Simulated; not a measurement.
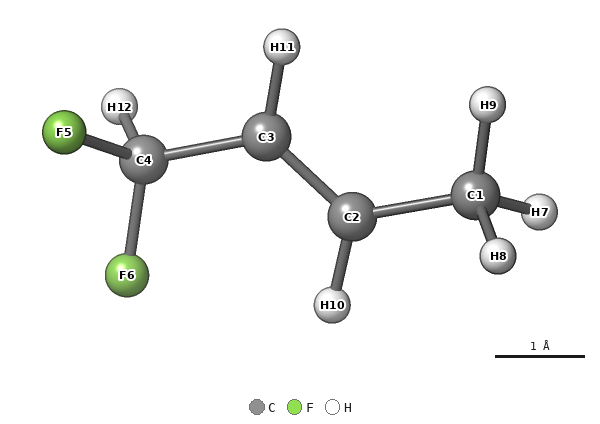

The structure as given in the input (ball-and-stick view, seen at a tilt; atoms are numbered from 1 in the order of the input). Bond lengths as drawn: C–C 1.32 to 1.49 Å, C–F 1.36 to 1.37 Å and C–H 1.09 to 1.10 Å.

## Two runs on C4H6F2

System: C4H6F2, SMILES CC=CC(F)F.
Method of the first run: RKS PBE-D4/def2-TZVPP.

The geometry comes from this level: PBE0-D4/def2-TZVP. Text and figures count atoms from 1; the logs count them from 0 in places.

**Input, the first run**
```yaml
crystal:
  periodic: [false, false, false]
  atoms:
    - {symbol: C, position_ang: [-1.398792, -0.429646, -1.296559]}
    - {symbol: C, position_ang: [-0.309313, 0.231648, -0.530703]}
    - {symbol: C, position_ang: [0.320900, -0.305080, 0.503813]}
    - {symbol: C, position_ang: [1.409822, 0.371583, 1.258174]}
    - {symbol: F, position_ang: [1.095019, 0.419278, 2.585662]}
    - {symbol: F, position_ang: [1.595624, 1.649020, 0.842875]}
    - {symbol: H, position_ang: [-1.128641, -0.524187, -2.352800]}
    - {symbol: H, position_ang: [-2.313014, 0.170707, -1.261747]}
    - {symbol: H, position_ang: [-1.624095, -1.423552, -0.906893]}
    - {symbol: H, position_ang: [-0.018828, 1.229195, -0.850017]}
    - {symbol: H, position_ang: [0.073875, -1.300516, 0.862753]}
    - {symbol: H, position_ang: [2.374644, -0.143651, 1.179440]}
basis:
  gaussian: {orbitals: def2-TZVPP}
hamiltonian: {xc: pbe, dispersion: d4}
output: {forces: true, orbitals: {seedname: orbitals}}
```

Launched with:
```bash
dft run in.yaml --threads 4 --pin off --events-out ev --progress --plain --max-ram 10444MiB
```

Hardware: 4 threads of Arm Neoverse V1, 23 GiB of memory available, shared host.

**Output (the first run)**
```
Functional definition: PBE
  parameter kappa = 0.804
  parameter beta = 0.06672455060314922
  exchange = pbe_x(kappa = kappa, mu = beta*pi^2/3)
  correlation = pbe_c(beta = beta)
1386 factors; their error is unknown
mean field evaluation 1: about -9660.3139 eV, gradient 7.2e1 eV
mean field evaluation 2: about -9645.6750 eV, gradient 1.0e2 eV
mean field evaluation 4: about -9671.8915 eV, gradient 1.4e1 eV
mean field evaluation 8: about -9672.3557 eV, gradient 2.8e-1 eV
mean field evaluation 16: about -9672.3195 eV, gradient 7.5e-4 eV
mean field -9672.31949809 eV, -355.4511854210 hartree, gradient 2.3e-5 eV, S^2 0.000000; 0 other end points of the search recorded, 0 dependent functions left out
the calculation of the forces begins
reference -9672.31953826 eV, -355.4511868975 hartree; 24, 24 occupied and 246, 246 virtual orbitals, 1386 factors
Total energy: -9672.52026531 eV, -355.4585634803 hartree
Atom 0 at    -1.398792    -0.429646    -1.296559 Å, force     0.029531     0.022260     0.024823 eV/Å
Atom 1 at    -0.309313     0.231648    -0.530703 Å, force    -0.230364     0.097138    -0.311474 eV/Å
Atom 2 at     0.320900    -0.305080     0.503813 Å, force     0.186443    -0.155173     0.267186 eV/Å
Atom 3 at     1.409822     0.371583     1.258174 Å, force     0.002870    -0.453460    -0.329157 eV/Å
Atom 4 at     1.095019     0.419278     2.585662 Å, force    -0.188006    -0.012172     0.831050 eV/Å
Atom 5 at     1.595624     1.649020     0.842875 Å, force     0.148179     0.767653    -0.281625 eV/Å
Atom 6 at    -1.128641    -0.524187    -2.352800 Å, force     0.031817    -0.018360    -0.222151 eV/Å
Atom 7 at    -2.313014     0.170707    -1.261747 Å, force    -0.195695     0.113169    -0.015685 eV/Å
Atom 8 at    -1.624095    -1.423552    -0.906893 Å, force    -0.053981    -0.203708     0.071699 eV/Å
Atom 9 at    -0.018828     1.229195    -0.850017 Å, force     0.060200     0.214164    -0.078819 eV/Å
Atom 10 at     0.073875    -1.300516     0.862753 Å, force    -0.053898    -0.222491     0.072647 eV/Å
Atom 11 at     2.374644    -0.143651     1.179440 Å, force     0.262903    -0.149021    -0.028494 eV/Å
Dipole moment:    -0.124445    -0.303061    -0.367864 e Å
```

The input of the second run differs as follows (lines with − go, lines with + come):
```diff
-hamiltonian: {xc: pbe, dispersion: d4}
+hamiltonian: {xc: {name: wB97M-V}}
```

How does the second run compare with the first run?

The total energies belong to different models, so their difference says nothing on which is more stable or more accurate. The largest force goes from 0.852 to 0.373 eV/Å. The HOMO goes from −6.68 to −10.09 eV. The LUMO goes from −1.20 to 1.96 eV. The dipole moment goes from 2.37 to 2.48 D. On the same kind of shared host the second run took about 4.3 times as long.

**Output (the second run)**
```
Functional definition: wB97M-V
  parameter omega = 0.3/bohr
  parameter cx = 0.15
  parameter cx01 = 1.007
  parameter cx10 = 0.259
  parameter css00 = 0.443
  parameter css04 = -1.437
  parameter css10 = -4.535
  parameter css20 = -3.390
  parameter css43 = 4.278
  parameter cos00 = 1.000
  parameter cos10 = 1.358
  parameter cos20 = 2.924
  parameter cos21 = -8.812
  parameter cos60 = -1.390
  parameter cos61 = 9.142
  parameter b = 6.0
  parameter c = 0.01
  gx(w, u) = 1 - cx + cx01*u + cx10*w
  gss(w, u) = css00 + css04*u^4 + css10*w + css20*w^2 + css43*w^4*u^3
  gos(w, u) = cos00 + cos10*w + (cos20 + cos21*u)*w^2 + (cos60 + cos61*u)*w^6
  exchange = spin_sum(e_x_unif_sr(omega)*gx(b97_w, b97_u_x)) + cx*exact_x_sr(omega) + exact_x_lr(omega)
  correlation = spin_sum(e_c_pw_mod_same_spin*gss(b97_w, b97_u_same))
      + integral(e_c_pw_mod_opposite_spin*gos(b97_w_opposite, b97_u_opposite)) + vv10(b, c)
1386 factors; their error is unknown
336 factors; integrals over basis functions are off by at most 9.8e-6 eV
mean field evaluation 1: about -9675.1453 eV, gradient 4.9e1 eV
mean field evaluation 2: about -9677.1972 eV, gradient 3.9e1 eV
mean field evaluation 4: about -9679.8258 eV, gradient 2.2e0 eV
mean field evaluation 8: about -9679.8468 eV, gradient 9.3e-2 eV
mean field evaluation 16: about -9679.8362 eV, gradient 2.1e-4 eV
mean field -9679.83623666 eV, -355.7274204687 hartree, gradient 3.7e-5 eV, S^2 0.000000; 0 other end points of the search recorded, 0 dependent functions left out
the calculation of the forces begins
reference -9679.83628192 eV, -355.7274221317 hartree; 24, 24 occupied and 246, 246 virtual orbitals, 1386 factors
Total energy: -9679.83628192 eV, -355.7274221317 hartree
Atom 0 at    -1.398792    -0.429646    -1.296559 Å, force    -0.228349    -0.112818    -0.174888 eV/Å
Atom 1 at    -0.309313     0.231648    -0.530703 Å, force     0.222592     0.157600     0.145869 eV/Å
Atom 2 at     0.320900    -0.305080     0.503813 Å, force    -0.179360    -0.113605    -0.106742 eV/Å
Atom 3 at     1.409822     0.371583     1.258174 Å, force     0.264708    -0.252616    -0.073127 eV/Å
Atom 4 at     1.095019     0.419278     2.585662 Å, force    -0.063274     0.015907     0.190450 eV/Å
Atom 5 at     1.595624     1.649020     0.842875 Å, force     0.011781     0.233732    -0.073543 eV/Å
Atom 6 at    -1.128641    -0.524187    -2.352800 Å, force    -0.016378     0.001312     0.099328 eV/Å
Atom 7 at    -2.313014     0.170707    -1.261747 Å, force     0.082562    -0.057180     0.007604 eV/Å
Atom 8 at    -1.624095    -1.423552    -0.906893 Å, force     0.019904     0.071824    -0.024204 eV/Å
Atom 9 at    -0.018828     1.229195    -0.850017 Å, force    -0.017167    -0.076912     0.029414 eV/Å
Atom 10 at     0.073875    -1.300516     0.862753 Å, force     0.007910     0.071267    -0.028848 eV/Å
Atom 11 at     2.374644    -0.143651     1.179440 Å, force    -0.104929     0.061489     0.008687 eV/Å
Dipole moment:    -0.119295    -0.321430    -0.384699 e Å
```

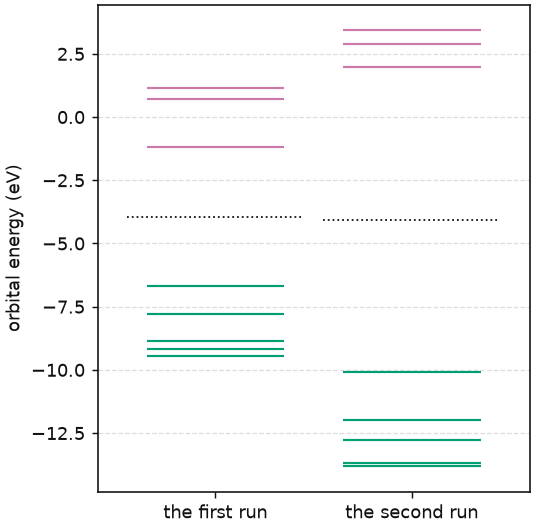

The five highest filled and three lowest empty orbital energies of the two runs; the dotted lines part filled from empty levels. The HOMO–LUMO gap is 5.48 eV in the first run and 12.05 eV in the second run.

**The two runs side by side**

| quantity | the first run | the second run |
| --- | --- | --- |
| outcome | converged | converged |
| total energy (hartree) | −355.458563 | −355.727422 |
| HOMO (eV) | −6.68 | −10.09 |
| LUMO (eV) | −1.20 | 1.96 |
| dipole moment (D) | 2.37 | 2.48 |
| largest force (eV/Å) | 0.852 | 0.373 |
| basis functions | 270 | 270 |
| wall time (shared host) | 2.6 s | 11 s |
